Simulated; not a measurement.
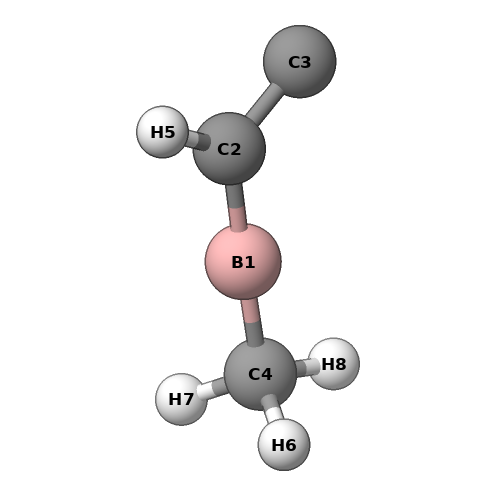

The atoms are numbered. The species has charge +1 and is a spin singlet. The computed structure is the end point of a PBE0-D4/def2-TZVP optimisation. No frequency run is at hand to confirm it as a minimum.

What are the angles C2–B1–C4, B1–C2–C3, B1–C2–H5, C3–C2–H5, B1–C4–H6, B1–C4–H8, H6–C4–H7, H6–C4–H8?

| angle | degrees |
| --- | --- |
| C2–B1–C4 | 178.1 |
| B1–C2–C3 | 118.7 |
| B1–C2–H5 | 123.4 |
| C3–C2–H5 | 117.9 |
| B1–C4–H6 | 111.3 |
| B1–C4–H8 | 108.6 |
| H6–C4–H7 | 109.6 |
| H6–C4–H8 | 108.0 |

Run time: the PBE0-D4/def2-TZVP run behind this (8 atoms in its input) needed 19 s (wall time) on 2 threads of Arm Neoverse V1. The host was shared with other jobs. The program was a development build.
